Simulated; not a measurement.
# Au wire along [110], 4 atoms a period: bands by functional and under strain

Aim: is the Au wire along [110], 4 atoms a period a metal or a semiconductor?

Main program and level: unnamed code; DFT PBE, plane waves, PAW; relaxation of a wire's period, in the first sound run; inputs show where later runs differ.

## (1) Set-up

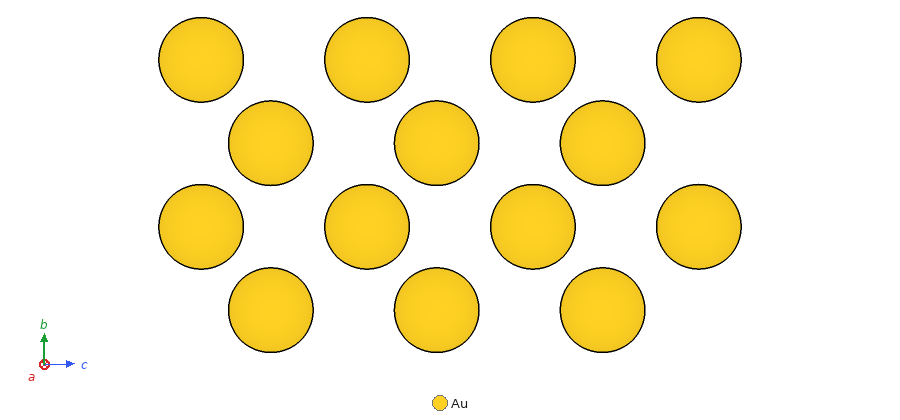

Start, viewed from the side, with the c axis across the page; gold yellow. 1×1×3 cells are drawn. Some periodic images of atoms are drawn too.

The cell holds 4 atoms: 4 Au. Its edges and angles: a = 8.880 Å, b = 11.212 Å, c = 2.942 Å, α = 90.0°, β = 90.0°, γ = 90.0°. Vacuum lies along a and b. The structure's axis is c.

## (2) Relaxation of atoms and period

Band widths follow the bond lengths, so the wire is relaxed first. The atoms and the third cell vector are free; the box across stays fixed as vacuum. A Fermi-Dirac smearing is set since the result may be a metal. The pressure printed is a third of the stress's trace over the whole box, vacuum included; only the stress along the axis is relaxed.

input.yaml reads:

```yaml
crystal:
  lattice:
    - [8.88, 0.0, 0.0]
    - [0.0, 11.212, 0.0]
    - [0.0, 0.0, 2.9415642097]
  atoms:
    - { symbol: Au, position: [0.382882883, 0.696784366, 0.0] }
    - { symbol: Au, position: [0.382882883, 0.434425803, 0.0] }
    - { symbol: Au, position: [0.617117117, 0.303246522, 0.5] }
    - { symbol: Au, position: [0.617117117, 0.565605085, 0.5] }
kpoints:
  mp_grid: { grid: [1, 1, 28] }
scf:
  occupations: { method: fermi_dirac, width: 0.05 }
hamiltonian:
  xc: pbe
relax:
  cell: { fix: [a, b, alpha, beta, gamma] }
  max_steps: 60
```

Launch:

```
dft run input.yaml --threads 8 --pin off --max-ram 16384MiB --backend cpu --events-out ev --progress --plain --runs-dir out
```

Numbers of over 12 decimals in the logs are rounded to 6 here.

The log of the run:

```text
Engine: dft, x86_64-unknown-linux-gnu
Pseudopotentials: kind: paw
Pseudopotential: Au, paw, valence charge 19, recommended cutoff 420 eV (normal), Au.paw
Functional definition: PBE
  parameter kappa = 0.804
  parameter beta = 0.066725
  exchange = pbe_x(kappa = kappa, mu = beta*pi^2/3)
  correlation = pbe_c(beta = beta)
Crystal: 4 atoms, lattice volume = 292.870 Å³
Basis set: ecut = 420 eV, 5669 PW (Γ), exchange–correlation on 120×150×40 points (8 copies of the dense FFT grid, shifted against one another)
Bands: 46, of which v1, the nominal top of the filled ones, is band 38 counted from 1 (37 counted from 0)
Symmetry: 4 space group operations
Space group: P21/m (ITA 11), of the structure as read, at distance tolerance 6.6e-5 Å
k-points: 15 of 28
Non-local potential: Au, projectors of the file, l = 0: 3, l = 1: 2, l = 2: 2, l = 3: 1
PAW form: soft (Blöchl's): semilocal exchange-correlation on the pseudo side does not see the compensation charge
PAW one-centre angular grid: Au, 590 points (default); XC on 64 Gauss nodes
Initial density: superposition of atomic densities (neutral atoms: chi_scale 0, normalization atom), corrected by the library's trained network
Initial wavefunctions: pseudopotential atomic-orbital guess
Functional: x = pbe(κ = 0.804, μ = 0.219515), c = pbe(β = 0.066725)
SCF iter   1: F=—  HF=-52593.744382 eV  |F-HF|=—  |Δ(HF+E_count)|=         —  Δρ=2.39e-3  dr2=3.81e-2  ethr=1.77e-3  ⟨swp⟩=7.1  Hψ=2851  notcnv=0  defer=3
preconditioner: auto → LDOS  [metal: Δε(μ)=0.033 eV  Ē_g=6.769 eV  σ=0.050 eV  W_gap=0.16  n_scr=34 (ndim 8)  ℏωp=14.4 eV  f_vac=0.614  D(μ)=2.70/eV (n_scr^D=10)  β→1.0]
SCF iter   2: F=—  HF=-52593.745161 eV  |F-HF|=—  |Δ(HF+E_count)|=   7.79e-4  Δρ=1.73e-3  dr2=1.51e-2  ethr=5.01e-5  ⟨swp⟩=2.5  Hψ=1248  notcnv=0  defer=20
SCF iter   3: F=—  HF=-52593.742988 eV  |F-HF|=—  |Δ(HF+E_count)|=   2.17e-3  Δρ=6.46e-4  dr2=3.56e-3  ethr=1.99e-5  ⟨swp⟩=2.1  Hψ=1125  notcnv=0  defer=20
SCF iter   4: F=—  HF=-52593.742275 eV  |F-HF|=—  |Δ(HF+E_count)|=   7.13e-4  Δρ=2.26e-4  dr2=4.26e-4  ethr=4.69e-6  ⟨swp⟩=2.0  Hψ=1043  notcnv=0  defer=20
SCF iter   5: F=—  HF=-52593.742193 eV  |F-HF|=—  |Δ(HF+E_count)|=   8.15e-5  Δρ=7.75e-5  dr2=3.96e-5  ethr=5.60e-7  ⟨swp⟩=2.0  Hψ=1039  notcnv=0  defer=20
SCF iter   6: F=—  HF=-52593.741887 eV  |F-HF|=—  |Δ(HF+E_count)|=   3.06e-4  Δρ=2.39e-5  dr2=2.08e-6  ethr=5.21e-8  ⟨swp⟩=2.0  Hψ=1009  notcnv=0  defer=20
SCF iter   7: F=—  HF=-52593.741888 eV  |F-HF|=—  |Δ(HF+E_count)|=   4.76e-7  Δρ=1.33e-5  dr2=6.59e-7  ethr=2.74e-9  ⟨swp⟩=2.0  Hψ=1007  notcnv=0  defer=20
SCF iter   8: F=-52593.741888 eV  HF=-52593.741888 eV  |F-HF|=1.89e-8  |Δ(HF+E_count)|=   1.25e-7  Δρ=3.12e-6  dr2=5.31e-8  ethr=1.32e-10  ⟨swp⟩=3.4  Hψ=2872  notcnv=0
SCF 1 converged in 8 iterations: F = -52593.741888 eV  dr2 = 5.31e-8
  greatest PAW one-centre occupation: 1.000 electrons in one spin orbital (limit 2), on the Au atom at site 3 (counted from 0), in its partial waves of l = 0
relax step   1: F+E_penalty+E_count = -52593.74188753 eV  Δ(F+E_penalty+E_count) = +0.000e0 eV  max|allowed force component| = 7.012e-1 eV/Å  Δτ_max = 0.0000 Å  P = -2.475 GPa  Ω = 292.870 Å³  fix = [a, b, alpha, beta, gamma]  reactions: a -1.108, b -1.753 GPa; gamma -0.646 GPa/rad  (8 SCF iters, dr2 threshold 1.00e-7 eV, accepted)
Crystal: 4 atoms, lattice volume = 278.524 Å³
Basis set: ecut = 420 eV, 5481 PW (Γ), exchange–correlation on 120×150×40 points (8 copies of the dense FFT grid, shifted against one another)
Initial density: handed on by an earlier stage of this run
Initial wavefunctions: those handed on with the density
iter 1 solved again at ethr=1.22e-4 eV; its pass at ethr=3.10e-3 eV (dr2=9.24e-2 eV) is discarded
SCF iter   1: F=—  HF=-52594.133913 eV  |F-HF|=—  |Δ(HF+E_count)|=         —  Δρ=5.45e-3  dr2=9.37e-2  ethr=1.22e-4  ⟨swp⟩=1.8  Hψ=3688  notcnv=0
preconditioner: auto → LDOS  [metal: Δε(μ)=0.037 eV  Ē_g=7.269 eV  σ=0.050 eV  W_gap=0.18  n_scr=36 (ndim 8)  ℏωp=14.8 eV  f_vac=0.629  D(μ)=3.00/eV (n_scr^D=14)  β→1.0]
SCF iter   2: F=—  HF=-52594.137764 eV  |F-HF|=—  |Δ(HF+E_count)|=   3.85e-3  Δρ=5.07e-3  dr2=1.08e-1  ethr=1.22e-4  ⟨swp⟩=3.5  Hψ=1475  notcnv=0
SCF iter   3: F=—  HF=-52594.112871 eV  |F-HF|=—  |Δ(HF+E_count)|=   2.49e-2  Δρ=6.16e-4  dr2=9.97e-4  ethr=1.22e-4  ⟨swp⟩=2.5  Hψ=1181  notcnv=0  defer=6
SCF iter   4: F=—  HF=-52594.112865 eV  |F-HF|=—  |Δ(HF+E_count)|=   6.18e-6  Δρ=2.77e-4  dr2=2.89e-4  ethr=1.31e-6  ⟨swp⟩=2.1  Hψ=1400  notcnv=0  defer=11
SCF iter   5: F=—  HF=-52594.112640 eV  |F-HF|=—  |Δ(HF+E_count)|=   2.26e-4  Δρ=8.18e-5  dr2=2.86e-5  ethr=3.81e-7  ⟨swp⟩=2.0  Hψ=1006  notcnv=0  defer=11
SCF iter   6: F=—  HF=-52594.112643 eV  |F-HF|=—  |Δ(HF+E_count)|=   3.58e-6  Δρ=3.55e-5  dr2=5.72e-6  ethr=3.77e-8  ⟨swp⟩=2.0  Hψ=1011  notcnv=0  defer=11
SCF iter   7: F=—  HF=-52594.112643 eV  |F-HF|=—  |Δ(HF+E_count)|=   4.40e-7  Δρ=1.17e-5  dr2=4.91e-7  ethr=7.52e-9  ⟨swp⟩=2.0  Hψ=1007  notcnv=0  defer=11
SCF iter   8: F=-52594.112643 eV  HF=-52594.112643 eV  |F-HF|=2.14e-8  |Δ(HF+E_count)|=   3.49e-9  Δρ=3.97e-6  dr2=4.31e-8  ethr=5.26e-10  ⟨swp⟩=5.0  Hψ=2512  notcnv=0
SCF 2 converged in 8 iterations: F = -52594.112643 eV  dr2 = 4.31e-8
relax step   2: F+E_penalty+E_count = -52594.11264274 eV  Δ(F+E_penalty+E_count) = -3.708e-1 eV  max|allowed force component| = 6.808e-1 eV/Å  Δτ_max = 0.1519 Å  P = +0.338 GPa  Ω = 278.524 Å³  energy of the carried Pulay correction = +1.171e-3 eV  fix = [a, b, alpha, beta, gamma]  reactions: a +1.151, b +0.889 GPa; gamma +0.043 GPa/rad  (8 SCF iters, dr2 threshold 4.00e-7 eV, accepted)
Crystal: 4 atoms, lattice volume = 271.461 Å³
Basis set: ecut = 420 eV, 5357 PW (Γ), exchange–correlation on 120×150×40 points (8 copies of the dense FFT grid, shifted against one another)
iter 1 solved again at ethr=2.79e-5 eV; its pass at ethr=3.10e-3 eV (dr2=2.12e-2 eV) is discarded
SCF iter   1: F=—  HF=-52594.234876 eV  |F-HF|=—  |Δ(HF+E_count)|=         —  Δρ=3.10e-3  dr2=1.98e-2  ethr=2.79e-5  ⟨swp⟩=2.4  Hψ=3429  notcnv=0
preconditioner: auto → LDOS  [metal: Δε(μ)=0.104 eV  Ē_g=7.405 eV  σ=0.050 eV  W_gap=0.48  n_scr=40 (ndim 8)  ℏωp=14.9 eV  f_vac=0.621  D(μ)=2.06/eV (n_scr^D=10)  β→1.0]
SCF iter   2: F=—  HF=-52594.234560 eV  |F-HF|=—  |Δ(HF+E_count)|=   3.16e-4  Δρ=2.08e-3  dr2=1.60e-2  ethr=2.60e-5  ⟨swp⟩=2.1  Hψ=1313  notcnv=0
SCF iter   3: F=—  HF=-52594.229960 eV  |F-HF|=—  |Δ(HF+E_count)|=   4.60e-3  Δρ=5.01e-4  dr2=8.23e-4  ethr=2.11e-5  ⟨swp⟩=2.1  Hψ=1141  notcnv=0
SCF iter   4: F=—  HF=-52594.229751 eV  |F-HF|=—  |Δ(HF+E_count)|=   2.09e-4  Δρ=9.40e-5  dr2=5.26e-5  ethr=1.08e-6  ⟨swp⟩=2.0  Hψ=1120  notcnv=0
SCF iter   5: F=—  HF=-52594.229582 eV  |F-HF|=—  |Δ(HF+E_count)|=   1.69e-4  Δρ=3.98e-5  dr2=9.10e-6  ethr=6.92e-8  ⟨swp⟩=2.0  Hψ=985  notcnv=0
SCF iter   6: F=—  HF=-52594.229581 eV  |F-HF|=—  |Δ(HF+E_count)|=   1.03e-6  Δρ=1.83e-5  dr2=1.44e-6  ethr=1.20e-8  ⟨swp⟩=2.0  Hψ=1014  notcnv=0
SCF iter   7: F=-52594.229580 eV  HF=-52594.229581 eV  |F-HF|=1.50e-7  |Δ(HF+E_count)|=   4.43e-8  Δρ=5.60e-6  dr2=2.45e-7  ethr=5.26e-10  ⟨swp⟩=5.1  Hψ=2557  notcnv=0
SCF 3 converged in 7 iterations: F = -52594.229580 eV  dr2 = 2.45e-7
relax step   3: F+E_penalty+E_count = -52594.22958045 eV  Δ(F+E_penalty+E_count) = -1.169e-1 eV  max|allowed force component| = 2.221e-1 eV/Å  Δτ_max = 0.0802 Å  P = +0.134 GPa  Ω = 271.461 Å³  energy of the carried Pulay correction = +1.770e-3 eV  fix = [a, b, alpha, beta, gamma]  reactions: a +0.482, b +0.364 GPa; gamma +0.015 GPa/rad  (7 SCF iters, dr2 threshold 4.00e-7 eV, accepted)
[...]
relax step   4: F+E_penalty+E_count = -52594.24504456 eV  Δ(F+E_penalty+E_count) = -1.546e-2 eV  max|allowed force component| = 2.110e-2 eV/Å  Δτ_max = 0.0862 Å  P = +0.030 GPa  Ω = 269.791 Å³  energy of the carried Pulay correction = +1.914e-3 eV  fix = [a, b, alpha, beta, gamma]  reactions: a +0.166, b +0.076 GPa; gamma +0.028 GPa/rad  (7 SCF iters, dr2 threshold 4.00e-7 eV, accepted)
[...]
relax step   5: F+E_penalty+E_count = -52594.24526533 eV  Δ(F+E_penalty+E_count) = -2.208e-4 eV  max|allowed force component| = 2.681e-2 eV/Å  Δτ_max = 0.0174 Å  P = +0.069 GPa  Ω = 268.668 Å³  energy of the carried Pulay correction = +2.011e-3 eV  fix = [a, b, alpha, beta, gamma]  reactions: a +0.057, b +0.003 GPa; gamma -0.018 GPa/rad  (7 SCF iters, dr2 threshold 5.88e-8 eV, accepted)
[...]
relax step   6: F+E_penalty+E_count = -52594.24568231 eV  Δ(F+E_penalty+E_count) = -4.170e-4 eV  max|allowed force component| = 6.339e-3 eV/Å  Δτ_max = 0.0187 Å  P = +0.051 GPa  Ω = 269.220 Å³  energy of the carried Pulay correction = +1.963e-3 eV  fix = [a, b, alpha, beta, gamma]  reactions: a +0.115, b +0.048 GPa; gamma -0.005 GPa/rad  (7 SCF iters, dr2 threshold 5.45e-8 eV, accepted)
Initial wavefunctions: pseudopotential atomic-orbital guess (no wavefunctions were taken with the density)
iter 1 solved again at ethr=7.34e-7 eV; its pass at ethr=3.10e-3 eV (dr2=5.58e-4 eV) is discarded
SCF iter   1: F=—  HF=-52594.243688 eV  |F-HF|=—  |Δ(HF+E_count)|=         —  Δρ=1.35e-4  dr2=7.48e-6  ethr=7.34e-7  ⟨swp⟩=3.3  Hψ=4692  notcnv=0
preconditioner: auto → LDOS  [metal: Δε(μ)=0.006 eV  Ē_g=7.422 eV  σ=0.050 eV  W_gap=0.03  n_scr=40 (ndim 8)  ℏωp=15.0 eV  f_vac=0.617  D(μ)=2.20/eV (n_scr^D=10)  β→1.0]
SCF iter   2: F=—  HF=-52594.243696 eV  |F-HF|=—  |Δ(HF+E_count)|=   7.45e-6  Δρ=3.03e-5  dr2=1.55e-6  ethr=9.84e-9  ⟨swp⟩=2.1  Hψ=1263  notcnv=0
SCF iter   3: F=—  HF=-52594.243453 eV  |F-HF|=—  |Δ(HF+E_count)|=   2.43e-4  Δρ=1.62e-5  dr2=6.95e-7  ethr=2.03e-9  ⟨swp⟩=2.0  Hψ=1262  notcnv=0
SCF iter   4: F=—  HF=-52594.243452 eV  |F-HF|=—  |Δ(HF+E_count)|=   1.87e-7  Δρ=4.27e-6  dr2=4.57e-8  ethr=9.15e-10  ⟨swp⟩=2.0  Hψ=1000  notcnv=0
SCF iter   5: F=—  HF=-52594.243452 eV  |F-HF|=—  |Δ(HF+E_count)|=   1.17e-8  Δρ=1.15e-6  dr2=8.98e-9  ethr=6.02e-11  ⟨swp⟩=2.5  Hψ=1241  notcnv=0
SCF iter   6: F=—  HF=-52594.243452 eV  |F-HF|=—  |Δ(HF+E_count)|=   2.12e-9  Δρ=2.86e-7  dr2=2.18e-10  ethr=1.18e-11  ⟨swp⟩=2.1  Hψ=1021  notcnv=0
SCF iter   7: F=-52594.243452 eV  HF=-52594.243452 eV  |F-HF|=3.64e-11  |Δ(HF+E_count)|=  2.91e-11  Δρ=7.81e-8  dr2=2.49e-11  ethr=1.00e-12  ⟨swp⟩=5.3  Hψ=2694  notcnv=0
SCF 7 converged in 7 iterations: F = -52594.243452 eV  dr2 = 2.49e-11
relax step   7: F+E_penalty+E_count = -52594.24345233 eV  Δ(F+E_penalty+E_count) = +2.230e-3 eV  max|allowed force component| = 6.227e-3 eV/Å  Δτ_max = 0.0000 Å  P = +0.052 GPa  Ω = 269.220 Å³  fix = [a, b, alpha, beta, gamma]  reactions: a +0.117, b +0.049 GPa; gamma -0.004 GPa/rad  stress off target by 1.01e-2 GPa on what of the cell is left free  SCF on the basis re-selected at this cell (its energy is not comparable with the rows above)  (7 SCF iters)
basis re-selected at this cell: Δ(F+E_penalty+E_count) = +2.230e-3 eV, ΔP = +0.001 GPa vs the last step (what re-selecting the basis moved, of the pressure what is left beyond the Pulay correction that the steps carried, after the strain that the cell walked since its last selection, with what the two solves' SCF thresholds leave and, on support functions, any second-order correction that the steps lacked; it is no m [...]
SCF converged after 7 iterations
Free energy (F): -52594.243452 eV
Harris-Foulkes:  -52594.243452 eV  (|F-HF|=3.64e-11)
Internal energy: -52594.226462 eV  (E = F + TS)
E sigma→0 (E₀):  -52594.234957 eV
Entropy (-TS):   -0.016990 eV (-4.248 meV/atom)
Fermi energy:    1.229813 eV
--- Per-component energies (eV) ---
  E_band       = -2220.685418
  E_kinetic    = 2420.328427
  E_local      = -30404.877160  (includes V_loc(G=0)·N_el)
  E_nonlocal   = 298.801354
  E_hartree    = 14005.221846
  E_xc         = -907.280679
  E_vxc        = -1093.815982  (∫ρ·V_xc dr)
  E_paw        = -38829.548493  (= ΣΔE_a)
  E_vpaw       = -1451.571903  (= ΣTr[D̂ρ^β])
  E_aug_tail   = 0.005693  (compensation charges beyond the density's cutoff)
  E_ewald      = 823.122549
  E_smearing   = -0.016990  (= −TS)
  E_closure    = 0.000000  (closes the sum)
  Σ components = -52594.243452   (vs F -52594.243452, Δ=0.00e0)
--- Forces (eV/Å), atoms counted from 1 ---
  atom   1  Au    -0.00065320     0.00202158     0.00000000
  atom   2  Au    -0.00338597    -0.00622737     0.00000000
  atom   3  Au     0.00065320    -0.00202158     0.00000000
  atom   4  Au     0.00338597     0.00622737     0.00000000
  max |Σ_I F_I| component: 0.00e0 eV/Å
--- Stress (GPa, compression-positive) ---
        0.116608       0.004206       0.000000
        0.004206       0.048825       0.000000
        0.000000       0.000000      -0.010106
  P = ⅓ Tr σ = 0.0518 GPa (0.518 kbar)
--- Relaxed structure (6 steps of the walk, 6 accepted, 1 SCFs on fresh bases) ---
  F+E_penalty+E_count = -52594.24345233 eV   max|allowed force component| = 6.227e-3 eV/Å   (the final SCF, on the basis selected at the relaxed cell)
  cell:  # Å, volume = 269.2200 Å³
    - [8.88, 0, 0.0]
    - [0, 11.212, 0.0]
    - [0.0, 0.0, 2.704028]
  atoms:
    - { symbol: Au, position: [0.386951, 0.681462, 0.0] }
    - { symbol: Au, position: [0.372070, 0.431110, 0.0] }
    - { symbol: Au, position: [0.613049, 0.318569, 0.5] }
    - { symbol: Au, position: [0.627930, 0.568920, 0.5] }
```

Run time: 3.9 s. Hardware: 8 threads of AMD EPYC 9R45, shared host; peak memory 0.96 GiB; 27 s of CPU time.

Step by step:

| step | energy less that of the first step (eV) | largest force component (eV/Å) | pressure (GPa) | volume (Å³) |
| --- | --- | --- | --- | --- |
| 1 | 0.0000 | 0.7012 | -2.48 | 292.87 |
| 2 | -0.3708 | 0.6808 | 0.34 | 278.52 |
| 3 | -0.4877 | 0.2221 | 0.13 | 271.46 |
| 4 | -0.5032 | 0.0211 | 0.03 | 269.79 |
| 5 | -0.5034 | 0.0268 | 0.07 | 268.67 |
| 6 | -0.5038 | 0.0063 | 0.05 | 269.22 |
| 7* | -0.5016 | 0.0062 | 0.05 | 269.22 |

Relaxation steps marked * repeat the geometry before them on a plane-wave basis chosen anew for their cell, so energy and pressure can jump there.

The run keeps the 4 symmetry operations that it works with, so distortions that break them were not tested.

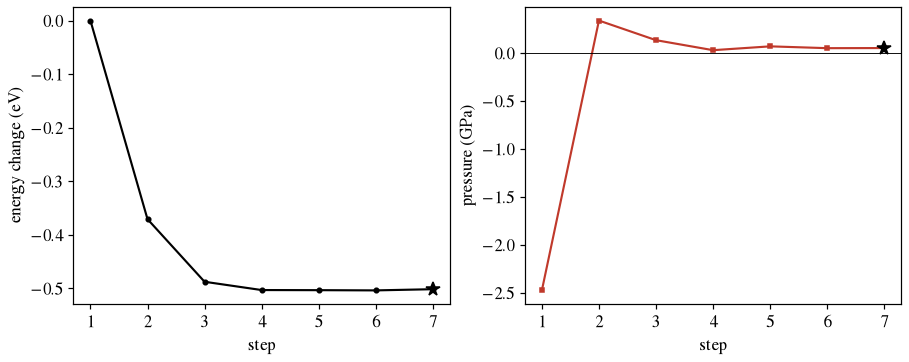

Energy and pressure along the relaxation. Stars mark steps on a basis chosen anew.

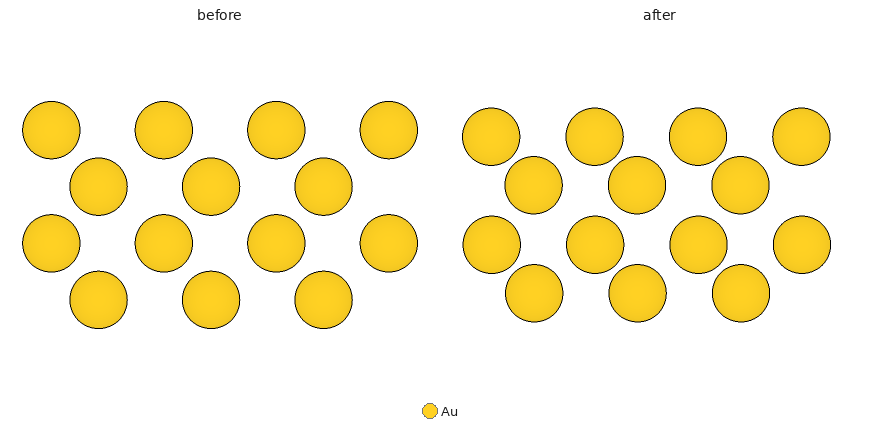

The structure before and after the relaxation, drawn at the same scale.

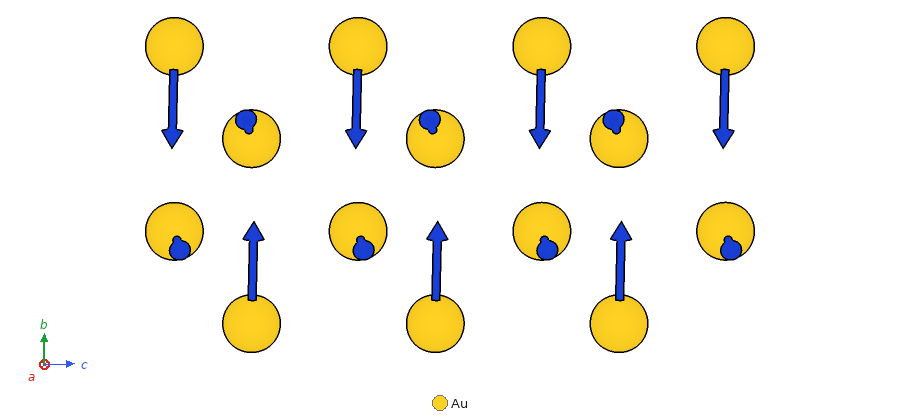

Displacements in the relaxation, exaggerated, measured against the changing cell; the longest in the cell stands for 0.18 Å. 1×1×3 cells are drawn. Some periodic images of atoms are drawn too.

| cell as run | before | after | change |
| --- | --- | --- | --- |
| c (Å) | 2.942 | 2.704 | -8.1 % |

The atoms that moved most (Å, along periodic axes as changes of fractional coordinates times the final cell, across vacuum about the mean position):

| atom | dx | dy | dz | length |
| --- | --- | --- | --- | --- |
| Au1 | 0.036 | -0.172 | 0.000 | 0.176 |
| Au3 | -0.036 | 0.172 | 0.000 | 0.176 |
| Au4 | 0.096 | 0.037 | 0.000 | 0.103 |
| Au2 | -0.096 | -0.037 | 0.000 | 0.103 |

The relaxed structure:

```cif
data_structure
_symmetry_space_group_name_H-M 'P 1'
_symmetry_Int_Tables_number 1
_cell_length_a 8.8800
_cell_length_b 11.2120
_cell_length_c 2.7040
_cell_angle_alpha 90.000
_cell_angle_beta 90.000
_cell_angle_gamma 90.000
_cell_volume 269.22
loop_
_atom_site_label
_atom_site_type_symbol
_atom_site_fract_x
_atom_site_fract_y
_atom_site_fract_z
_atom_site_occupancy
Au1 Au 0.38695 0.68146 0.00000 1
Au2 Au 0.37207 0.43111 0.00000 1
Au3 Au 0.61305 0.31857 0.50000 1
Au4 Au 0.62793 0.56892 0.50000 1
```

Numbers from this step:

| Quantity | Value |
| --- | --- |
| energy at zero smearing | -52594.2350 eV |
| cell length along the wire | 2.704 Å |

The cell's length comes to 2.704 Å with spin left out.

(Continued in part 2 of 4.)

[Logs are printed without paths, hosts, clocks, repeated set-up lines and the standing remarks that a program may print on its own settings, such as how far it seeks lower states.]

[Hosts, paths, dates, database ids (printed as entryN), source tags and the programs' standing remarks are cut or masked in the printed files.]
